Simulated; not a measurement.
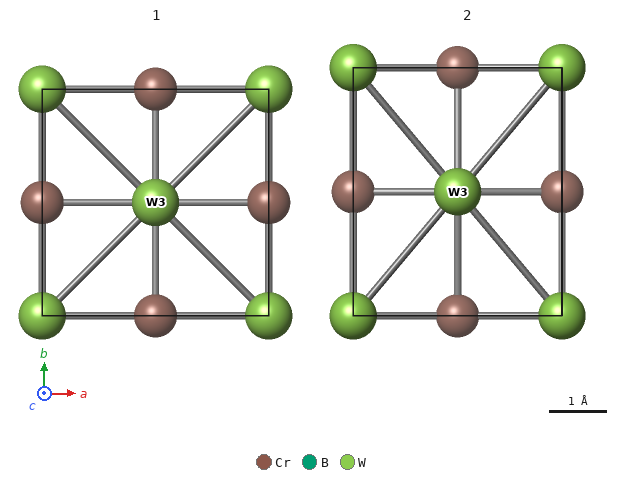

Two geometries of solid CrBW (a generated structure, set up in Cmm2) (coarse preliminary run), drawn at one scale. One is the start of a relaxation, the other its converged end. A ball-and-stick model of the conventional cell (2 times the calculation's cell), seen along the c axis. Lengths and directions refer to the drawn axes.

Computed with DFT PBE, scalar-relativistic, plane waves, PAW. (plane-wave cutoff 420 eV; k-point mesh 6 × 6 × 4; occupations gaussian; smearing width 0.1 eV; collinear spin; cell and atoms relaxed; force threshold 0.04 eV/Å; at most 70 steps)

Q: Which of the two is the end point?

A: Structure 1 is the relaxed one. The atom that moves furthest relative to the cell is the W atom (0.50 Å along −c). Largest moves by element: W 0.50 Å, Cr 0.38 Å, B 0.12 Å. The drawn cell changes as follows: a 3.697 → 4.012 Å (+8.5 %), b 4.397 → 4.016 Å (−8.7 %), c 4.708 → 4.345 Å (−7.7 %); the volume changes by −8.5 %. Some distances before and after: Cr–W 3.974 → 2.958 Å, B–W 3.033 → 2.172 Å, Cr–W 3.792 → 2.957 Å, Cr–W 2.317 → 2.957 Å. New bonds form: B–W (3.03 → 2.17 Å). Bond angles that change, for instance: W–Cr–W 115.1° → 85.5°, B–Cr–W 154.8° → 132.8°, B–Cr–B 162.9° → 180.0°. The space group (tolerance 0.01 Å) goes from Cmm2 (No. 35) to P4/mmm (No. 123). After 5 accepted moves (6 points after the start) the energy has fallen by 1850 meV per atom. Largest force component: 18 eV/Å at the start, 0.0028 eV/Å at the end. The pressure goes from 60.14 to 0.06 GPa. At 1 point the geometry stayed and the basis and grid were re-selected for the new cell (energy shift of 0.2 meV per atom at most each time). The program noted that the starting moments weren't kept. The run may lie on a higher electronic state than the lowest, so the end point isn't shown to be the ground-state structure. Cost: 21 s on 4 threads of Intel(R) Xeon(R) Platinum 8259CL CPU @ 2.50GHz (Skylake/Cascade Lake), on a shared host, peak memory 0.44 GiB.
